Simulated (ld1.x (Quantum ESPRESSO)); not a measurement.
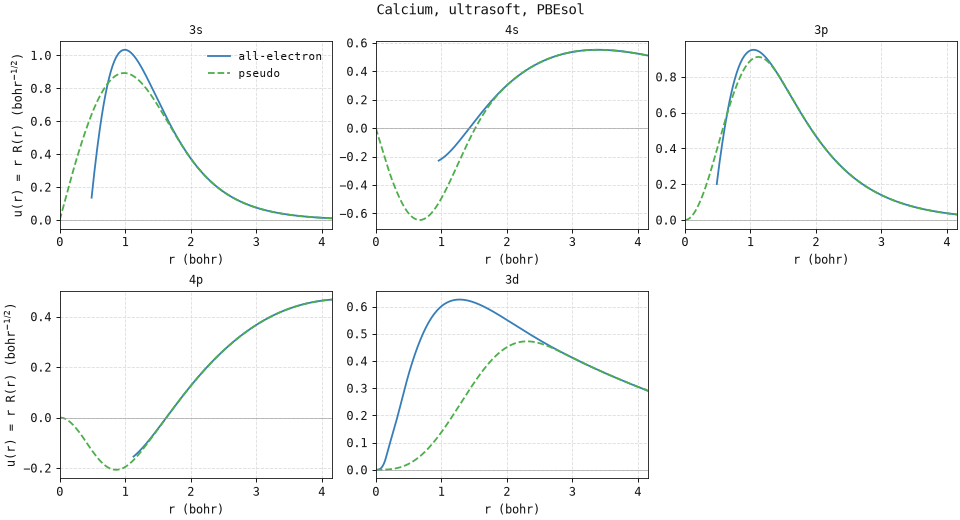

*All-electron valence functions (solid) with their pseudo partners (dashed). The innermost oscillations of some all-electron curves aren't drawn. Reference configuration 3s2 3p6 3d0 4s2 4p0.*

- Matching radii: 3s at 2.25 bohr; 4s at 2.25 bohr; 3p at 1.80 bohr; 4p at 1.80 bohr; 3d at 3.20 bohr. The curves merge smoothly, so the plot gives these only roughly.
- Nodes of the pseudo-waves: 3s has no node; 4s has a node at about 1.5 bohr; 3p has no node; 4p has a node at about 1.6 bohr; 3d has no node. A node in 4s and 4p is allowed, since a lower shell of the same l is also in the valence. The potential isn't sound: its overlap operator has a negative eigenvalue, -0.27. The s channel couldn't be tested for ghost states or cutoffs, since the overlap operator isn't positive definite there.

**Pseudopotential generation, with input and output: Ca**

Calcium (Ca, Z = 20), core [Ne], reference valence 3s2 3p6 3d0 4s2 4p0, valence charge 10. Computed at this level: ultrasoft potential, PBEsol, scalar-relativistic, made with ld1.x (Quantum ESPRESSO) 7.5.

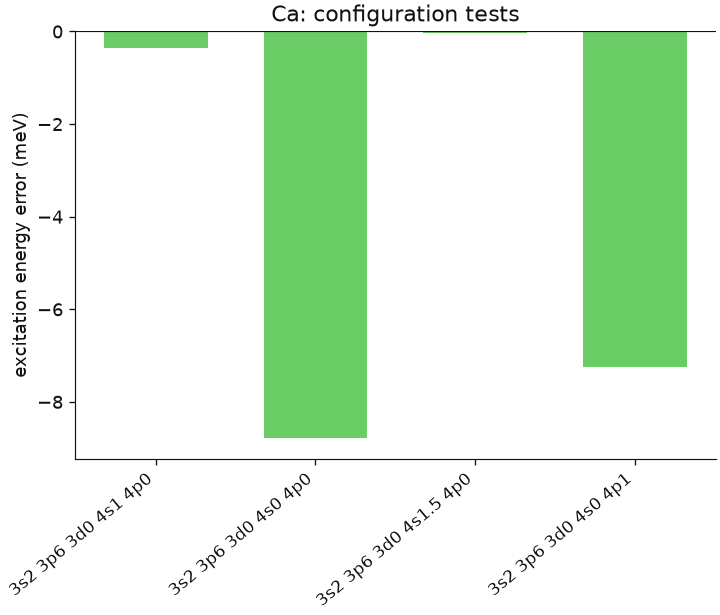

*Errors, all-electron minus pseudo, of the energies of valence configurations relative to the unpolarised reference 3s2 3p6 3d0 4s2 4p0. Not all tests gave a result: test run stopped at test 5 of 7 (negative rho).*

- Worst configuration: 3s2 3p6 3d0 4s0 4p0 (charge +2): the error is -8.8 meV on an all-electron energy of +17.99 eV relative to the reference, or 0.049 %.
- Configurations within 10 meV and within 50 meV: 4 and 4 of 4.

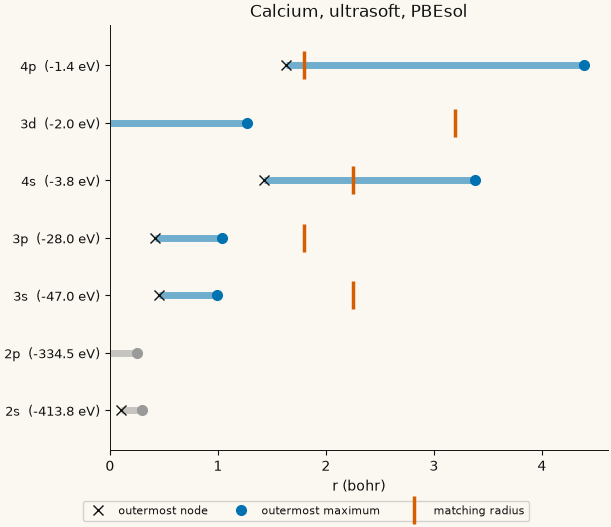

*Outer shells of the all-electron reference atom: each bar runs from the outermost node (or the nucleus) to the outermost maximum of u(r); the tick is the radius chosen for the pseudo-wave. Shells without a tick have no pseudo-wave of their own. Levels, nodes and maxima are from ld1.x, scalar-relativistic.*

- Radii against the shells: 3s: 2.25 bohr, outside the maximum; 3p: 1.80 bohr, outside the maximum; 4s: 2.25 bohr, between node and maximum; 3d: 3.20 bohr, outside the maximum; 4p: 1.80 bohr, between node and maximum.

These pictures come from the run below.

## The input
```
 &input
   title='Ca', zed=20., rel=1, dft='PBESOL', iswitch=3,
   config='[Ar] 3d0 4s2 4p0',
   nld=3, rlderiv=3.50, eminld=-5.0, emaxld=5.0, deld=0.02
 /
 &inputp
   pseudotype=3, tm=.true., lloc=-2, rcloc=1.75,
   nlcc=.false.,
   which_augfun='PSQ', rmatch_augfun=1.90,
   file_pseudopw='Ca.UPF', file_wfcaegen='ae.wfc', file_wfcncgen='nc.wfc', file_beta='beta', file_chi='chi', file_wfcusgen='us.wfc'
 /
6
3S  1  0   2.00   0.00  1.75  2.25  0.0
4S  2  0   2.00   0.00  1.75  2.25  0.0
3P  2  1   6.00   0.00  1.75  1.80  0.0
4P  3  1   0.00   0.00  1.75  1.80  0.0
3D  3  2   0.00   0.00  2.50  3.20  0.0
3D  3  2   0.00   0.80  2.50  3.20  0.0
 &test
   configts(1)='3s2 3p6 3d0 4s2 4p0'
 /
```

## Input of the test run
```
 &input
   title='Ca', zed=20., rel=1, dft='PBESOL', iswitch=2,
   config='[Ar] 3d0 4s2 4p0'
 /
 &test
   file_pseudo='Ca.UPF', nconf=8,
   configts(1)='3s2 3p6 3d0 4s2 4p0',
   configts(2)='3s2 3p6 3d0 4s1 4p0',
   configts(3)='3s2 3p6 3d0 4s0 4p0',
   configts(4)='3s2 3p6 3d0 4s1.5 4p0',
   configts(5)='3s2 3p6 3d0 4s0 4p1',
   configts(6)='3s2 3p5 3d0 4s2 4p0',
   configts(7)='3s2 3p6 3d0.5 4s1.5 4p0',
   configts(8)='3s2 3p6 3d1 4s1 4p0'
 /
```

Run as:
```bash
ld1.x < Ca.in > Ca.out
```

## The program's output
```
     Program LD1 v.7.5
     --------------------------- All-electron run ----------------------------

     Ca
     scalar relativistic calculation

     atomic number is 20.00
     dft =PBESOL   lsd =0 sic =0 latt =0  beta=0.20 tr2=1.0E-14
     Exchange-correlation= PBESOL
                           (   1   4  10   8   0   0   0)
     mesh =1169 r(mesh) =  99.90979 a.u. xmin = -7.00 dx = 0.01250
     1 Ry =  13.60569312 eV, c = 137.03599908

     n l     nl                  e(Ry)          e(Ha)          e(eV)
     1 0     1S 1( 2.00)      -289.8824      -144.9412     -3944.0511
     2 0     2S 1( 2.00)       -30.4110       -15.2055      -413.7628
     2 1     2P 1( 6.00)       -24.5832       -12.2916      -334.4710
     3 0     3S 1( 2.00)        -3.4513        -1.7257       -46.9580
     3 1     3P 1( 6.00)        -2.0543        -1.0271       -27.9495
     3 2     3D 1( 0.00)        -0.1438        -0.0719        -1.9562
     4 0     4S 1( 2.00)        -0.2767        -0.1383        -3.7646
     4 1     4P 1( 0.00)        -0.1019        -0.0509        -1.3863

     final scf error:  3.7E-15 reached in  23 iterations

     Etot =   -1358.937655 Ry,    -679.468828 Ha,  -18489.288711 eV

     Ekin =    1367.967178 Ry,     683.983589 Ha,   18612.141628 eV
     Encl =   -3229.319737 Ry,   -1614.659869 Ha,  -43937.133341 eV
     Eh   =     572.616251 Ry,     286.308126 Ha,    7790.840989 eV
     Exc  =     -70.201347 Ry,     -35.100674 Ha,    -955.137987 eV

     normalization and overlap integrals

     s(1S/1S) =  1.000000  <r> =   0.0769  <r2> =    0.0080  r(max) =   0.0506
     s(2S/2S) =  1.000000  <r> =   0.3647  <r2> =    0.1576  r(max) =   0.2987
     s(2P/2P) =  1.000000  <r> =   0.3280  <r2> =    0.1332  r(max) =   0.2477
     s(3S/3S) =  1.000000  <r> =   1.1570  <r2> =    1.5459  r(max) =   0.9918
     s(3P/3P) =  1.000000  <r> =   1.2720  <r2> =    1.9110  r(max) =   1.0427
     s(3D/3D) =  1.000000  <r> =   2.3651  <r2> =    7.8784  r(max) =   1.2735
     s(4S/4S) =  1.000000  <r> =   4.0111  <r2> =   18.4472  r(max) =   3.3763
     s(4P/4P) =  1.000000  <r> =   5.3606  <r2> =   33.4681  r(max) =   4.3897

     ------------------------ End of All-electron run ------------------------

     --------------------- Generating US pseudopotential ---------------------

      Generating local potential from pseudized AE potential:
      Matching radius rcloc =   1.7500
      Enforcing V''(0)=0 (lloc=-2)

      Local pseudo, rcloc= 1.741 Estimated cut-off energy=    10.27 Ry
      Wfc-us  3S rcutus= 2.235  Estimated cut-off energy=    11.22 Ry
      Wfc-us  4S rcutus= 2.235  Estimated cut-off energy=    23.21 Ry
      Wfc-us  3P rcutus= 1.785  Estimated cut-off energy=    25.77 Ry
      Wfc-us  4P rcutus= 1.785  Estimated cut-off energy=    43.94 Ry
      Wfc-us  3D rcutus= 3.172  Estimated cut-off energy=    11.42 Ry
      Wfc-us  3D rcutus= 3.172  Estimated cut-off energy=    10.09 Ry

     Q pseudized with Bessel functions
     Expected ecutrho=     111.8399 due to l1=  2   l2=  2

     ------------------- End of pseudopotential generation -------------------

     --------------------------- All-electron run ----------------------------

     Ca
     scalar relativistic calculation

     atomic number is 20.00
     dft =PBESOL   lsd =0 sic =0 latt =0  beta=0.20 tr2=1.0E-14
     Exchange-correlation= PBESOL
                           (   1   4  10   8   0   0   0)
     mesh =1169 r(mesh) =  99.90979 a.u. xmin = -7.00 dx = 0.01250
     1 Ry =  13.60569312 eV, c = 137.03599908

     n l     nl                  e(Ry)          e(Ha)          e(eV)
     1 0     1S 1( 2.00)      -289.8824      -144.9412     -3944.0511
     2 0     2S 1( 2.00)       -30.4110       -15.2055      -413.7628
     2 1     2P 1( 6.00)       -24.5832       -12.2916      -334.4710
     3 0     3S 1( 2.00)        -3.4513        -1.7257       -46.9580
     3 1     3P 1( 6.00)        -2.0543        -1.0271       -27.9495
     3 2     3D 1( 0.00)        -0.1438        -0.0719        -1.9562
     4 0     4S 1( 2.00)        -0.2767        -0.1383        -3.7646
     4 1     4P 1( 0.00)        -0.1019        -0.0509        -1.3863

     final scf error:  3.7E-15 reached in  23 iterations

     Etot =   -1358.937655 Ry,    -679.468828 Ha,  -18489.288711 eV

     Ekin =    1367.967178 Ry,     683.983589 Ha,   18612.141628 eV
     Encl =   -3229.319737 Ry,   -1614.659869 Ha,  -43937.133341 eV
     Eh   =     572.616251 Ry,     286.308126 Ha,    7790.840989 eV
     Exc  =     -70.201347 Ry,     -35.100674 Ha,    -955.137987 eV

     normalization and overlap integrals

     s(1S/1S) =  1.000000  <r> =   0.0769  <r2> =    0.0080  r(max) =   0.0506
     s(2S/2S) =  1.000000  <r> =   0.3647  <r2> =    0.1576  r(max) =   0.2987
     s(2P/2P) =  1.000000  <r> =   0.3280  <r2> =    0.1332  r(max) =   0.2477
     s(3S/3S) =  1.000000  <r> =   1.1570  <r2> =    1.5459  r(max) =   0.9918
     s(3P/3P) =  1.000000  <r> =   1.2720  <r2> =    1.9110  r(max) =   1.0427
     s(3D/3D) =  1.000000  <r> =   2.3651  <r2> =    7.8784  r(max) =   1.2735
     s(4S/4S) =  1.000000  <r> =   4.0111  <r2> =   18.4472  r(max) =   3.3763
     s(4P/4P) =  1.000000  <r> =   5.3606  <r2> =   33.4681  r(max) =   4.3897

     ------------------------ End of All-electron run ------------------------

     Computing logarithmic derivative in   3.48350
     Computing logarithmic derivative in   3.48350
     Computing the partial wave expansion
     R is outside the sphere for l=    0 j= 0.00
     R is outside the sphere for l=    0 j= 0.00
     R is outside the sphere for l=    1 j= 0.00
     R is outside the sphere for l=    1 j= 0.00
     R is outside the sphere for l=    2 j= 0.00
     R is outside the sphere for l=    2 j= 0.00

     ---------------------- Testing the pseudopotential ----------------------

     Ca
     scalar relativistic calculation

     atomic number is 20.00   valence charge is 10.00
     dft =PBESOL   lsd =0 sic =0 latt =0  beta=0.20 tr2=1.0E-14
     mesh =1169 r(mesh) =  99.90979 xmin = -7.00 dx = 0.01250

     n l     nl             e AE (Ry)        e PS (Ry)    De AE-PS (Ry)
     1 0     3S   1( 2.00)       -3.45135       -3.45133       -0.00002
     2 1     3P   1( 6.00)       -2.05425       -2.05423       -0.00002
     3 2     3D   1( 0.00)       -0.14378       -0.14377       -0.00001
     2 0     4S   1( 2.00)       -0.27669       -0.27669       -0.00000
     3 1     4P   1( 0.00)       -0.10189       -0.10189       -0.00000

     eps = 9.0E-15  iter = 10

     Etot =   -1358.937655 Ry,    -679.468828 Ha,  -18489.288711 eV
     Etotps =   -73.734877 Ry,     -36.867438 Ha,   -1003.214103 eV

     Ekin =      24.728448 Ry,      12.364224 Ha,     336.447679 eV
     Encl =    -135.360878 Ry,     -67.680439 Ha,   -1841.678569 eV
     Ehrt =      56.912342 Ry,      28.456171 Ha,     774.331858 eV
     Ecxc =      -9.697625 Ry,      -4.848813 Ha,    -131.942916 eV
     Epseu=     -10.317163 Ry,      -5.158582 Ha,    -140.372155 eV

     ---------------------- End of pseudopotential test ----------------------
```

## Output of the test run (extracts)
```
     ---------------------- Testing the pseudopotential ----------------------

     Ca
     scalar relativistic calculation

     atomic number is 20.00   valence charge is 10.00
     dft =PBESOL   lsd =0 sic =0 latt =0  beta=0.20 tr2=1.0E-14
     mesh =1169 r(mesh) =  99.90979 xmin = -7.00 dx = 0.01250

     n l     nl             e AE (Ry)        e PS (Ry)    De AE-PS (Ry)
     1 0     3S   1( 2.00)       -3.45135       -3.45133       -0.00002
     2 1     3P   1( 6.00)       -2.05425       -2.05423       -0.00002
     3 2     3D   1( 0.00)       -0.14378       -0.14377       -0.00001
     2 0     4S   1( 2.00)       -0.27669       -0.27669       -0.00000
     3 1     4P   1( 0.00)       -0.10189       -0.10189       -0.00000

     eps = 1.8E-15  iter = 26

     Etot =   -1358.937655 Ry,    -679.468828 Ha,  -18489.288711 eV
     Etotps =   -73.734877 Ry,     -36.867439 Ha,   -1003.214110 eV

     Ekin =      24.728448 Ry,      12.364224 Ha,     336.447671 eV
     Encl =    -135.360878 Ry,     -67.680439 Ha,   -1841.678568 eV
     Ehrt =      56.912342 Ry,      28.456171 Ha,     774.331858 eV
     Ecxc =      -9.697625 Ry,      -4.848813 Ha,    -131.942916 eV
     Epseu=     -10.317163 Ry,      -5.158582 Ha,    -140.372155 eV

     ---------------------- End of pseudopotential test ----------------------

     ---------------------- Testing the pseudopotential ----------------------

     Ca
     scalar relativistic calculation

     atomic number is 20.00   valence charge is 10.00
     dft =PBESOL   lsd =0 sic =0 latt =0  beta=0.20 tr2=1.0E-14
     mesh =1169 r(mesh) =  99.90979 xmin = -7.00 dx = 0.01250

     n l     nl             e AE (Ry)        e PS (Ry)    De AE-PS (Ry)
     1 0     3S   1( 2.00)       -3.95952       -3.96005        0.00053
     2 1     3P   1( 6.00)       -2.56021       -2.55988       -0.00033
     3 2     3D   1( 0.00)       -0.61297       -0.61260       -0.00037
     2 0     4S   1( 1.00)       -0.65724       -0.65733        0.00009
     3 1     4P   1( 0.00)       -0.43447       -0.43429       -0.00018

     eps = 8.9E-15  iter = 26

     Etot =   -1358.474246 Ry,    -679.237123 Ha,  -18482.983708 eV
     Etotps =   -73.271442 Ry,     -36.635721 Ha,    -996.908758 eV
     dEtot_ae =       0.463409 Ry
     dEtot_ps =       0.463435 Ry,   Delta E=      -0.000026 Ry

     Ekin =      23.877793 Ry,      11.938897 Ha,     324.873925 eV
     Encl =    -130.267422 Ry,     -65.133711 Ha,   -1772.378572 eV
     Ehrt =      52.197302 Ry,      26.098651 Ha,     710.180470 eV
     Ecxc =      -9.396465 Ry,      -4.698232 Ha,    -127.845419 eV
     Epseu=      -9.682650 Ry,      -4.841325 Ha,    -131.739162 eV

     ---------------------- End of pseudopotential test ----------------------

     ---------------------- Testing the pseudopotential ----------------------

     Ca
     scalar relativistic calculation

     atomic number is 20.00   valence charge is 10.00
     dft =PBESOL   lsd =0 sic =0 latt =0  beta=0.20 tr2=1.0E-14
     mesh =1169 r(mesh) =  99.90979 xmin = -7.00 dx = 0.01250

     n l     nl             e AE (Ry)        e PS (Ry)    De AE-PS (Ry)
     1 0     3S   1( 2.00)       -4.56368       -4.56768        0.00401
     2 1     3P   1( 6.00)       -3.15945       -3.16074        0.00129
     3 2     3D   1( 0.00)       -1.16697       -1.16764        0.00067
     2 0     4S   1( 0.00)       -1.05424       -1.05586        0.00163
     3 1     4P   1( 0.00)       -0.77324       -0.77326        0.00003

     eps = 2.0E-15  iter = 36

     Etot =   -1357.615669 Ry,    -678.807835 Ha,  -18471.302175 eV
     Etotps =   -72.412245 Ry,     -36.206123 Ha,    -985.218787 eV
     dEtot_ae =       1.321986 Ry
     dEtot_ps =       1.322632 Ry,   Delta E=      -0.000646 Ry

     Ekin =      22.000352 Ry,      11.000176 Ha,     299.330041 eV
     Encl =    -124.167427 Ry,     -62.083714 Ha,   -1689.383911 eV
     Ehrt =      47.084009 Ry,      23.542004 Ha,     640.610577 eV
     Ecxc =      -9.099466 Ry,      -4.549733 Ha,    -123.804536 eV
     Epseu=      -8.229714 Ry,      -4.114857 Ha,    -111.970957 eV

     ---------------------- End of pseudopotential test ----------------------

     ---------------------- Testing the pseudopotential ----------------------

     Ca
     scalar relativistic calculation

     atomic number is 20.00   valence charge is 10.00
     dft =PBESOL   lsd =0 sic =0 latt =0  beta=0.20 tr2=1.0E-14
     mesh =1169 r(mesh) =  99.90979 xmin = -7.00 dx = 0.01250

     n l     nl             e AE (Ry)        e PS (Ry)    De AE-PS (Ry)
     1 0     3S   1( 2.00)       -3.69199       -3.69207        0.00008
     2 1     3P   1( 6.00)       -2.29402       -2.29378       -0.00024
     3 2     3D   1( 0.00)       -0.36617       -0.36595       -0.00022
     2 0     4S   1( 1.50)       -0.46164       -0.46164       -0.00001
     3 1     4P   1( 0.00)       -0.26212       -0.26205       -0.00007

     eps = 2.7E-15  iter = 41

     Etot =   -1358.753655 Ry,    -679.376828 Ha,  -18486.785263 eV
     Etotps =   -73.550874 Ry,     -36.775437 Ha,   -1000.710623 eV
     dEtot_ae =       0.184000 Ry
     dEtot_ps =       0.184003 Ry,   Delta E=      -0.000003 Ry

     Ekin =      24.404921 Ry,      12.202461 Ha,     332.045870 eV
     Encl =    -132.951349 Ry,     -66.475674 Ha,   -1808.895249 eV
     Ehrt =      54.623897 Ry,      27.311948 Ha,     743.195976 eV
     Ecxc =      -9.550514 Ry,      -4.775257 Ha,    -129.941359 eV
     Epseu=     -10.077830 Ry,      -5.038915 Ha,    -137.115862 eV

     ---------------------- End of pseudopotential test ----------------------

     ---------------------- Testing the pseudopotential ----------------------

     Ca
     scalar relativistic calculation

     atomic number is 20.00   valence charge is 10.00
     dft =PBESOL   lsd =0 sic =0 latt =0  beta=0.20 tr2=1.0E-14
     mesh =1169 r(mesh) =  99.90979 xmin = -7.00 dx = 0.01250

     n l     nl             e AE (Ry)        e PS (Ry)    De AE-PS (Ry)
     1 0     3S   1( 2.00)       -4.05265       -4.05694        0.00429
     2 1     3P   1( 6.00)       -2.65130       -2.65310        0.00180
     3 2     3D   1( 0.00)       -0.68737       -0.68810        0.00073
     2 0     4S   1( 0.00)       -0.69930       -0.70014        0.00085
     3 1     4P   1( 1.00)       -0.47752       -0.47760        0.00008

     eps = 5.9E-15  iter = 27

     Etot =   -1358.252088 Ry,    -679.126044 Ha,  -18479.961093 eV
     Etotps =   -73.048778 Ry,     -36.524389 Ha,    -993.879252 eV
     dEtot_ae =       0.685567 Ry
     dEtot_ps =       0.686099 Ry,   Delta E=      -0.000532 Ry

     Ekin =      22.578924 Ry,      11.289462 Ha,     307.201905 eV
     Encl =    -129.302263 Ry,     -64.651132 Ha,   -1759.246916 eV
     Ehrt =      51.381522 Ry,      25.690761 Ha,     699.081214 eV
     Ecxc =      -9.339713 Ry,      -4.669857 Ha,    -127.073270 eV
     Epseu=      -8.367246 Ry,      -4.183623 Ha,    -113.842186 eV

     ---------------------- End of pseudopotential test ----------------------
```

## Results in brief

- outcome: generated, but the overlap operator is not positive, so unusable
- configuration tests: test run stopped at test 5 of 7 (negative rho)
- lowest eigenvalue of the overlap operator S in a Bessel basis (separate test): -0.27 (s channel); it is negative, so in a basis up to 400 Ry S is not positive definite
- density cutoff estimated by the generator: 112 Ry
- largest excitation error among the tests solved: -8.8 meV (all-electron minus pseudo) for 3s2 3p6 3d0 4s0 4p0
- range over which the phases arctan(r u′/u) at the test radius agree within 0.05 rad (a looser test near the poles than one of phase shifts): p: up to about 3.6 Ry; d: up to about 3.6 Ry; s: not judged
- hardware: 1 CPU thread, shared host
- wall time: 1.2 s

## Notes

The s channel couldn't be tested for ghost states or cutoffs, since the overlap operator isn't positive definite there.
